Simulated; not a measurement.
# Geometry relaxation, with input and output: NiO2 (part 1 of 2)

NiO2 (P-3m1, 3 atoms in the cell), computed with DFT PBE+U, scalar-relativistic, plane waves, PAW, Ueff = 6.2 eV on Ni d, spin-polarised.

The structure was built on a prototype by a generator; it need not be a known phase. It belongs to a series of runs on one base structure; here: volume 11.074 Å³/atom. Figures and captions count atoms from 1; the log counts them from 0 in places.

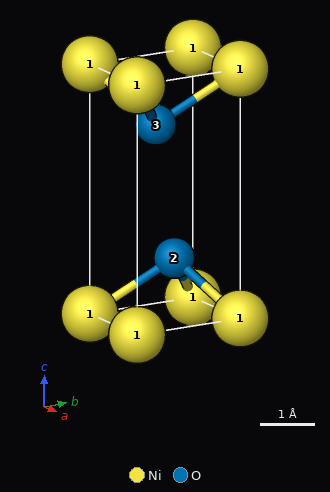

Figure 1. The starting structure (ball-and-stick view of the cell of the calculation, seen slightly off an axis; atoms are numbered from 1 in the order of the input). An atom can appear more than once, as a periodic image. Near neighbours in the periodic cell (some may lie outside the picture): Ni has 6 O at 1.92 Å; O has 3 Ni at 1.92 Å.

**Input**
```yaml
crystal:
  lattice:
    - [2.8611514229, 0.0, 0.0]
    - [-1.4305757114, 2.4778298163, 0.0]
    - [0.0, 0.0, 4.686085431]
  atoms:
    - { symbol: Ni, position: [0.0, 0.0, 0.0], spin: 0.05 }
    - { symbol: O, position: [0.3333333333, 0.6666666667, 0.2075055861] }
    - { symbol: O, position: [0.6666666667, 0.3333333333, 0.7924944139] }
basis:
  ecutwfc: 420
  ecutrho_ratio: 4
kpoints:
  mp_grid: { grid: [10, 10, 6] }
hamiltonian:
  xc: pbe
  hubbard:
    sites:
      - { species: Ni, l: d, u_eff: 6.2, starting_ns: start.occupation_matrices }
    ns_hold: { iters: 6 }
scf:
  occupations: { method: gaussian, width: 0.05 }
  lower_state_search: "off"
output:
  forces: true
  stress: true
  eigenvalues: true
  populations: true
magnetization:
  spin_polarized: true
relax:
  f_tol: 0.04
  max_steps: 40
  cell: { stress_tol: 0.4, fix: [volume] }
```

Machine: 2 threads of Arm Neoverse V2, 24 GiB of memory available, shared host.

Launch command:
```bash
dft run input.yaml --threads 2 --pin off --max-ram 2662MiB --backend cpu --events-out ev --progress --plain --runs-dir out
```

**The program's output**
```
Ni: projections on atomic orbitals take those of the free atom [Ne] 3s2 3p6 3d8 4s2, of charge +0.00 (hamiltonian.pseudopotentials.projection_atoms); the dataset's partial waves leave at most 1.6e-6 of an orbital's norm unspanned inside its sphere
O: projections on atomic orbitals take those of the free atom [He] 2s2 2p4, of charge +0.00 (hamiltonian.pseudopotentials.projection_atoms); the dataset's partial waves leave at most 1.9e-8 of an orbital's norm unspanned inside its sphere
hamiltonian.hubbard.sites[].starting_ns: atoms 0 take their starting occupation matrices from start.occupation_matrices, whose run converged (SHA-256 )
Engine: dft, aarch64-unknown-linux-gnu
Pseudopotentials: kind: paw
Pseudopotential: Ni, paw, valence charge 18, recommended cutoff 420 eV (normal), Ni.paw
Pseudopotential: O, paw, valence charge 6, recommended cutoff 420 eV (normal), O.paw
Functional definition: PBE
  parameter kappa = 0.804
  parameter beta = 0.06672455060314922
  exchange = pbe_x(kappa = kappa, mu = beta*pi^2/3)
  correlation = pbe_c(beta = beta)
Crystal: 3 atoms, lattice volume = 33.222 Å³
Basis set: ecut = 420 eV, 663 PW (Γ), exchange–correlation on 40×40×64 points (8 copies of the dense FFT grid, shifted against one another)
Bands: 20, of which v1, the nominal top of the filled ones, is band 15 counted from 1 (14 counted from 0)
Symmetry: 12 space group operations
Space group: P-3m1 (ITA 164), of the structure as read, at distance tolerance 3.2e-5 Å
Magnetic group: BNS 164.85 (UNI 1315), of the structure as read, at distance tolerance 3.2e-5 Å
k-points: 72 of 600
Non-local potential: Ni, projectors of the file, l = 0: 3, l = 1: 2, l = 2: 3, l = 3: 1
Non-local potential: O, projectors of the file, l = 0: 2, l = 1: 2, l = 2: 1
PAW form: soft (Blöchl's): semilocal exchange-correlation on the pseudo side does not see the compensation charge
PAW one-centre angular grid: Ni, 590 points (default); XC on 64 Gauss nodes
PAW one-centre angular grid: O, 110 points (default); XC on 64 Gauss nodes
Initial density: superposition of atomic densities (chi_scale 0.1, normalization cell, long waves kept (reshape's long-wave potential 0.20 eV rms))
Starting moments: Σ|m| = 0.05 μB on 1 of 3 sites
Initial wavefunctions: pseudopotential atomic-orbital guess
Functional: x = pbe(κ = 0.804, μ = 0.2195149727645171), c = pbe(β = 0.06672455060314922)
SCF iter   1: F=—  HF=-6974.088392 eV  |F-HF|=—  |Δ(HF+E_count)|=         —  Δρ=1.99e-1 (↑1.93e-1 ↓1.99e-1)  dr2=4.36e1  dr2_m=3.87e-3  M=0.004 μB ∫|m|=0.006 μB  β_m=0.30  ethr=3.10e-3  ⟨swp⟩=5.6  Hψ=12338  notcnv=0
preconditioner: auto → none  [metal: Δε(μ)=0.012 eV  Ē_g=15.621 eV  σ=0.050 eV  W_gap=0.14  n_scr=10 (ndim 8)  ℏωp=30.2 eV  f_vac=0.154  D(μ)=1.42/eV (n_scr^D=10)  sad-step TF]
SCF iter   2: F=—  HF=-6969.488839 eV  |F-HF|=—  |Δ(HF+E_count)|=    4.60e0  Δρ=1.00e-1 (↑1.00e-1 ↓9.70e-2)  dr2=5.29e0  dr2_m=1.78e-3  M=0.000 μB ∫|m|=0.012 μB  β_m=0.30  ethr=3.10e-3  ⟨swp⟩=4.0  Hψ=7931  notcnv=0  defer=111
SCF iter   3: F=—  HF=-6968.515981 eV  |F-HF|=—  |Δ(HF+E_count)|=   9.73e-1  Δρ=3.10e-2 (↑3.10e-2 ↓3.08e-2)  dr2=4.07e-1  dr2_m=9.09e-4  M=0.000 μB ∫|m|=0.011 μB  β_m=0.30  ethr=3.10e-3  ⟨swp⟩=3.0  Hψ=6912  notcnv=0  defer=144
SCF iter   4: F=—  HF=-6968.455019 eV  |F-HF|=—  |Δ(HF+E_count)|=   6.10e-2  Δρ=1.73e-2 (↑1.73e-2 ↓1.56e-2)  dr2=1.92e-1  dr2_m=5.01e-4  M=0.000 μB ∫|m|=0.010 μB  β_m=0.30  ethr=1.36e-3  ⟨swp⟩=2.5  Hψ=5998  notcnv=0  defer=144
SCF iter   5: F=—  HF=-6968.467529 eV  |F-HF|=—  |Δ(HF+E_count)|=   1.25e-2  Δρ=6.00e-3 (↑6.00e-3 ↓5.50e-3)  dr2=7.81e-3  dr2_m=2.84e-4  M=0.000 μB ∫|m|=0.009 μB  β_m=0.30  ethr=6.41e-4  ⟨swp⟩=2.0  Hψ=3316  notcnv=0  defer=144
SCF iter   6: F=—  HF=-6968.479312 eV  |F-HF|=—  |Δ(HF+E_count)|=   1.18e-2  Δρ=4.13e-3 (↑4.13e-3 ↓2.89e-3)  dr2=9.43e-3  dr2_m=1.66e-4  M=0.000 μB ∫|m|=0.007 μB  β_m=0.30  ethr=2.60e-5  ⟨swp⟩=2.0  Hψ=4610  notcnv=0  defer=144
SCF iter   7: F=—  HF=-6968.479140 eV  |F-HF|=—  |Δ(HF+E_count)|=   1.72e-4  Δρ=2.74e-3 (↑1.66e-3 ↓2.74e-3)  dr2=4.26e-3  dr2_m=9.86e-5  M=0.000 μB ∫|m|=0.006 μB  β_m=0.30  ethr=2.60e-5  ⟨swp⟩=2.0  Hψ=4593  notcnv=0  defer=144
Mixer restart at iter 7: flushing history
spin-set hold released at iteration 7 (site moments contracting): the magnetisation degrees of freedom join the quasi-Newton model from the next iteration; the mixer history was flushed
SCF iter   8: F=—  HF=-6968.479987 eV  |F-HF|=—  |Δ(HF+E_count)|=         —  Δρ=3.57e-3 (↑3.57e-3 ↓2.86e-3)  dr2=1.09e-2  dr2_m=4.92e-5  M=0.000 μB ∫|m|=0.006 μB  β_m=0.30  ethr=1.42e-5  ⟨swp⟩=2.0  Hψ=4871  notcnv=0  defer=144
SCF iter   9: F=—  HF=-6968.482815 eV  |F-HF|=—  |Δ(HF+E_count)|=   2.83e-3  Δρ=6.61e-3 (↑6.10e-3 ↓6.61e-3)  dr2=4.13e-2  dr2_m=2.36e-5  M=0.000 μB ∫|m|=0.006 μB  β_m=0.19  ethr=1.42e-5  ⟨swp⟩=2.0  Hψ=5596  notcnv=0  defer=144  recentre
SCF iter  10: F=—  HF=-6968.478882 eV  |F-HF|=—  |Δ(HF+E_count)|=   3.93e-3  Δρ=4.80e-4 (↑2.22e-4 ↓4.80e-4)  dr2=3.10e-5  dr2_m=2.58e-5  M=0.000 μB ∫|m|=0.006 μB  β_m=0.60  ethr=1.42e-5  ⟨swp⟩=2.0  Hψ=4518  notcnv=0  defer=144
SCF iter  11: F=—  HF=-6968.478961 eV  |F-HF|=—  |Δ(HF+E_count)|=   7.91e-5  Δρ=3.03e-4 (↑3.03e-4 ↓2.93e-4)  dr2=7.11e-5  dr2_m=4.19e-8  M=0.000 μB ∫|m|=0.007 μB  β_m=0.51  ethr=1.03e-7  ⟨swp⟩=2.0  Hψ=5227  notcnv=0  defer=144
SCF iter  12: F=—  HF=-6968.478952 eV  |F-HF|=—  |Δ(HF+E_count)|=   9.48e-6  Δρ=7.06e-5 (↑7.06e-5 ↓2.52e-5)  dr2=1.41e-6  dr2_m=2.48e-7  M=0.000 μB ∫|m|=0.007 μB  β_m=0.66  ethr=1.03e-7  ⟨swp⟩=2.1  Hψ=4010  notcnv=0  defer=144
SCF iter  13: F=—  HF=-6968.478952 eV  |F-HF|=—  |Δ(HF+E_count)|=   2.00e-8  Δρ=5.44e-5 (↑5.44e-5 ↓7.80e-6)  dr2=7.95e-7  dr2_m=1.97e-7  M=0.000 μB ∫|m|=0.008 μB  β_m=0.83  ethr=4.70e-9  ⟨swp⟩=1.6  Hψ=2827  notcnv=0  defer=144
SCF iter  14: F=—  HF=-6968.478952 eV  |F-HF|=—  |Δ(HF+E_count)|=   3.68e-7  Δρ=4.13e-5 (↑4.13e-5 ↓1.69e-5)  dr2=1.66e-7  dr2_m=2.54e-7  M=0.000 μB ∫|m|=0.009 μB  β_m=0.92  ethr=2.65e-9  ⟨swp⟩=1.0  Hψ=2775  notcnv=0  defer=144
SCF iter  15: F=—  HF=-6968.478953 eV  |F-HF|=—  |Δ(HF+E_count)|=   8.15e-7  Δρ=6.88e-5 (↑6.88e-5 ↓4.03e-6)  dr2=1.24e-6  dr2_m=3.73e-7  M=0.000 μB ∫|m|=0.010 μB  β_m=0.96  ethr=3.33e-10  ⟨swp⟩=10.2  Hψ=13597  notcnv=0  recentre
SCF iter  16: F=—  HF=-6968.478953 eV  |F-HF|=—  |Δ(HF+E_count)|=   5.38e-7  Δρ=6.25e-5 (↑6.25e-5 ↓3.67e-6)  dr2=1.05e-6  dr2_m=3.02e-7  M=0.000 μB ∫|m|=0.009 μB  β_m=0.11  ethr=5.53e-10  ⟨swp⟩=2.4  Hψ=3836  notcnv=0
SCF iter  17: F=—  HF=-6968.478952 eV  |F-HF|=—  |Δ(HF+E_count)|=   5.35e-7  Δρ=2.20e-5 (↑2.08e-5 ↓2.20e-5)  dr2=2.48e-8  dr2_m=1.25e-7  M=0.000 μB ∫|m|=0.008 μB  β_m=0.81  ethr=3.33e-10  ⟨swp⟩=3.2  Hψ=10721  notcnv=0
SCF iter  18: F=—  HF=-6968.478951 eV  |F-HF|=—  |Δ(HF+E_count)|=   7.87e-7  Δρ=3.44e-5 (↑3.44e-5 ↓1.92e-6)  dr2=3.05e-7  dr2_m=9.56e-8  M=0.000 μB ∫|m|=0.006 μB  β_m=0.43  ethr=8.26e-11  ⟨swp⟩=5.6  Hψ=12518  notcnv=0
iter 19 did not close the SCF: its close was put off for a magnetic moment that had not settled (scf_convergence_deferred on its scf_iter line)
SCF iter  19: F=-6968.478951 eV  HF=-6968.478951 eV  |F-HF|=3.09e-8  |Δ(HF+E_count)|=   4.77e-7  Δρ=9.49e-6 (↑9.49e-6 ↓8.80e-6)  dr2=4.87e-9  dr2_m=2.25e-8  M=0.000 μB ∫|m|=0.004 μB  β_m=1.00  ethr=8.26e-11  ⟨swp⟩=2.6  Hψ=10827  notcnv=0
iter 20 did not close the SCF: its close was put off for a magnetic moment that had not settled (scf_convergence_deferred on its scf_iter line)
SCF iter  20: F=-6968.478950 eV  HF=-6968.478950 eV  |F-HF|=3.96e-10  |Δ(HF+E_count)|=   2.82e-7  Δρ=2.37e-6 (↑2.37e-6 ↓1.29e-6)  dr2=4.06e-10  dr2_m=9.85e-10  M=0.000 μB ∫|m|=0.000 μB  β_m=1.00  ethr=1.62e-11  ⟨swp⟩=3.0  Hψ=13126  notcnv=0
iter 21 did not close the SCF: its close was put off for a magnetic moment that had not settled (scf_convergence_deferred on its scf_iter line)
SCF iter  21: F=-6968.478950 eV  HF=-6968.478950 eV  |F-HF|=1.39e-9  |Δ(HF+E_count)|=   3.76e-9  Δρ=1.88e-6 (↑1.88e-6 ↓8.61e-7)  dr2=1.63e-9  dr2_m=1.53e-10  M=0.000 μB ∫|m|=0.000 μB  β_m=1.00  ethr=1.35e-12  ⟨swp⟩=1.0  Hψ=8930  notcnv=0
iter 22 did not close the SCF: its close was put off for a magnetic moment that had not settled (scf_convergence_deferred on its scf_iter line)
SCF iter  22: F=-6968.478950 eV  HF=-6968.478950 eV  |F-HF|=6.68e-10  |Δ(HF+E_count)|=  1.36e-10  Δρ=1.41e-6 (↑1.41e-6 ↓4.03e-7)  dr2=7.49e-10  dr2_m=8.74e-11  M=0.000 μB ∫|m|=0.000 μB  β_m=1.00  ethr=1.35e-12  ⟨swp⟩=1.0  Hψ=9095  notcnv=0
SCF iter  23: F=-6968.478950 eV  HF=-6968.478950 eV  |F-HF|=3.64e-11  |Δ(HF+E_count)|=  5.29e-10  Δρ=3.62e-7 (↑3.62e-7 ↓1.24e-7)  dr2=4.52e-11  dr2_m=8.23e-12  M=0.000 μB ∫|m|=0.000 μB  ethr=1.35e-12  ⟨swp⟩=1.0  Hψ=7875  notcnv=0
WARN: the starting moments were not kept: the SCF closed with an absolute magnetisation of 4.6e-5 μB, where they sum to 0.05 μB in size (1 site). That is at most 0.1 of that sum. Measured as dr2_m measures the in/out step, that magnetisation stands 1.8e-9 eV from none, at or under the dr2_threshold of 1.0e-7 eV: it is no larger than a step whose dr2_m would equal this threshold. The system may hold no moment; this SCF shows only that its start led to no more than that. To try another start: raise the starting moments (crystal.atoms[].spin, magnetization.per_species, magnetization.initial_magnetization, or on a non-collinear deck that types none of these the spinor_matrix: blocks that start its atoms; where the total moment is fixed, keep their sum and leave initial_magnetization as it is; typed ones take the place of any that the run laid by itself, positive ones on a crystal's lanthanoids without a Hubbard term where scf.initial_density.shell_occupations: [] is typed) or, if the notice of its spin-set hold's release reads "site moments contracting" or "site moments show no strong build", lengthen the hold (scf.mixing.spin_hold: { on: { confirm: 4 } }). Each may lead to a state that holds a moment. A second SCF, from the converged charge density, with the starting moments and any scf.initial_density.shell_occupations laid on it anew, would have followed, and was not run: the deck does not ask for one (magnetization.retry_lost_moments is false, the default). To let it run, set magnetization.retry_lost_moments: true and run the deck again, where that key's refused combinations let it; where memory then withholds it, that run's warning says so.
The SCF converged. Along the directions that its mixing steps explored, a Ritz value of the dielectric operator 1 − χ₀K read negative at each of the last 4 readings (its real part and the size of its imaginary part sum to between -0.074 and -0.071).
SCF 1 converged in 23 iterations: F = -6968.478950 eV  dr2 = 4.52e-11
  greatest PAW one-centre occupation: 1.000 electrons in one spin orbital (limit 2), on the Ni atom at site 0 (counted from 0), in its partial waves of l = 0
relax step   1: F+E_penalty+E_count = -6968.47895042 eV  Δ(F+E_penalty+E_count) = +0.000e0 eV  max|allowed force component| = 6.367e-1 eV/Å  Δτ_max = 0.0000 Å  P = -7.380 GPa  Ω = 33.222 Å³  fix = [volume]  reactions: volume -7.380 GPa  (23 SCF iters, dr2 threshold 1.00e-7 eV, accepted)
Basis set: ecut = 420 eV, 651 PW (Γ), exchange–correlation on 40×40×64 points (8 copies of the dense FFT grid, shifted against one another)
Initial density: handed on by an earlier stage of this run
Starting moments: Σ|m| = 0.05 μB on 1 of 3 sites; this step starts from the density that it was given
Initial wavefunctions: those handed on with the density
iter 1 solved again at ethr=9.26e-5 eV; its pass at ethr=3.10e-3 eV (dr2=2.78e-2 eV) is discarded
SCF iter   1: F=—  HF=-6968.513321 eV  |F-HF|=—  |Δ(HF+E_count)|=         —  Δρ=5.51e-3 (↑5.51e-3 ↓5.50e-3)  dr2=2.85e-2  dr2_m=7.17e-7  M=0.000 μB ∫|m|=0.000 μB  β_m=0.30  ethr=9.26e-5  ⟨swp⟩=2.0  Hψ=16108  notcnv=0
preconditioner: auto → none  [insulator: Δε(μ)=1.398 eV  Ē_g=14.676 eV  σ=0.050 eV  W_gap=1.00  n_scr=10 (ndim 8)  ℏωp=30.2 eV  f_vac=0.226  D(μ)=0.00/eV (n_scr^D=0)  ε∞_Penn≈5.2]
SCF iter   2: F=—  HF=-6968.519182 eV  |F-HF|=—  |Δ(HF+E_count)|=   5.86e-3  Δρ=9.35e-3 (↑9.35e-3 ↓9.35e-3)  dr2=8.77e-2  dr2_m=3.65e-7  M=0.000 μB ∫|m|=0.000 μB  β_m=0.18  ethr=9.26e-5  ⟨swp⟩=2.0  Hψ=4726  notcnv=0  recentre
SCF iter   3: F=—  HF=-6968.510435 eV  |F-HF|=—  |Δ(HF+E_count)|=   8.75e-3  Δρ=1.87e-3 (↑1.87e-3 ↓1.87e-3)  dr2=1.59e-3  dr2_m=4.03e-7  M=0.000 μB ∫|m|=0.000 μB  β_m=0.31  ethr=9.26e-5  ⟨swp⟩=2.2  Hψ=4598  notcnv=0  defer=60
SCF iter   4: F=—  HF=-6968.510370 eV  |F-HF|=—  |Δ(HF+E_count)|=   6.50e-5  Δρ=5.53e-4 (↑5.53e-4 ↓5.51e-4)  dr2=6.95e-5  dr2_m=7.35e-8  M=0.000 μB ∫|m|=0.000 μB  β_m=0.48  ethr=5.31e-6  ⟨swp⟩=2.5  Hψ=4736  notcnv=0  defer=60
SCF iter   5: F=—  HF=-6968.510428 eV  |F-HF|=—  |Δ(HF+E_count)|=   5.76e-5  Δρ=1.31e-4 (↑1.31e-4 ↓1.30e-4)  dr2=1.18e-5  dr2_m=1.93e-9  M=0.000 μB ∫|m|=0.000 μB  β_m=0.51  ethr=2.32e-7  ⟨swp⟩=2.2  Hψ=4338  notcnv=0  defer=60
SCF iter   6: F=—  HF=-6968.510422 eV  |F-HF|=—  |Δ(HF+E_count)|=   5.19e-6  Δρ=1.77e-5 (↑1.77e-5 ↓1.76e-5)  dr2=2.23e-7  dr2_m=1.15e-10  M=0.000 μB ∫|m|=0.000 μB  β_m=0.72  ethr=3.95e-8  ⟨swp⟩=2.5  Hψ=3951  notcnv=0  defer=60
SCF iter   7: F=—  HF=-6968.510422 eV  |F-HF|=—  |Δ(HF+E_count)|=   1.11e-7  Δρ=1.39e-6 (↑1.39e-6 ↓1.39e-6)  dr2=1.33e-9  dr2_m=4.04e-12  M=0.000 μB ∫|m|=0.000 μB  β_m=0.72  ethr=6.40e-12  ⟨swp⟩=7.4  Hψ=14393  notcnv=0
Mixer restart at iter 7: flushing history
SCF iter   8: F=—  HF=-6968.510422 eV  |F-HF|=—  |Δ(HF+E_count)|=         —  Δρ=1.20e-6 (↑1.20e-6 ↓1.13e-6)  dr2=1.20e-9  dr2_m=2.15e-12  M=0.000 μB ∫|m|=0.000 μB  β_m=0.72  ethr=4.44e-12  ⟨swp⟩=1.0  Hψ=2738  notcnv=0
SCF iter   9: F=—  HF=-6968.510441 eV  |F-HF|=—  |Δ(HF+E_count)|=   1.83e-5  Δρ=1.64e-4 (↑1.64e-4 ↓1.64e-4)  dr2=2.87e-5  dr2_m=2.79e-12  M=0.000 μB ∫|m|=0.000 μB  β_m=0.86  ethr=3.99e-12  ⟨swp⟩=4.9  Hψ=10768  notcnv=0  recentre
SCF iter  10: F=—  HF=-6968.510441 eV  |F-HF|=—  |Δ(HF+E_count)|=   4.67e-7  Δρ=1.02e-4 (↑1.02e-4 ↓1.02e-4)  dr2=9.77e-6  dr2_m=3.18e-12  M=0.000 μB ∫|m|=0.000 μB  β_m=0.77  ethr=3.99e-12  ⟨swp⟩=5.1  Hψ=9782  notcnv=0
SCF iter  11: F=—  HF=-6968.510441 eV  |F-HF|=—  |Δ(HF+E_count)|=   2.48e-7  Δρ=3.81e-5 (↑3.81e-5 ↓3.79e-5)  dr2=1.36e-6  dr2_m=3.69e-12  M=0.000 μB ∫|m|=0.000 μB  β_m=0.78  ethr=3.99e-12  ⟨swp⟩=4.1  Hψ=8101  notcnv=0
SCF iter  12: F=—  HF=-6968.510441 eV  |F-HF|=—  |Δ(HF+E_count)|=   1.27e-7  Δρ=7.57e-6 (↑7.57e-6 ↓7.38e-6)  dr2=6.48e-8  dr2_m=3.81e-12  M=0.000 μB ∫|m|=0.000 μB  β_m=0.69  ethr=3.99e-12  ⟨swp⟩=3.1  Hψ=6514  notcnv=0
iter 13 did not close the SCF: its close was put off until two iterations running show no level that it waits for move by more than its bar (scf_convergence_deferred on its scf_iter line)
SCF iter  13: F=-6968.510441 eV  HF=-6968.510441 eV  |F-HF|=4.37e-11  |Δ(HF+E_count)|=   8.04e-9  Δρ=8.18e-7 (↑7.77e-7 ↓8.18e-7)  dr2=2.10e-10  dr2_m=3.94e-12  M=0.000 μB ∫|m|=0.000 μB  β_m=0.73  ethr=3.99e-12  ⟨swp⟩=4.4  Hψ=13402  notcnv=0
SCF iter  14: F=-6968.510441 eV  HF=-6968.510441 eV  |F-HF|=1.00e-10  |Δ(HF+E_count)|=  1.53e-10  Δρ=4.60e-7 (↑2.59e-7 ↓4.60e-7)  dr2=1.29e-10  dr2_m=4.19e-12  M=0.000 μB ∫|m|=0.000 μB  ethr=1.00e-12  ⟨swp⟩=2.0  Hψ=8926  notcnv=0
the starting moments were not kept: the SCF closed with an absolute magnetisation of 5.5e-5 μB, where they sum to 0.05 μB in size (1 site). That is at most 0.1 of that sum.
SCF 2 converged in 14 iterations: F = -6968.510441 eV  dr2 = 1.29e-10
[... from here on the iterations of each SCF are left out, up to the last one ...]
```

The PBE+U fixed-volume relaxation behind this (3 atoms in its input) needed 33 s of wall time on 2 threads of Arm Neoverse V2. The machine was shared with other jobs. The program was a development build.
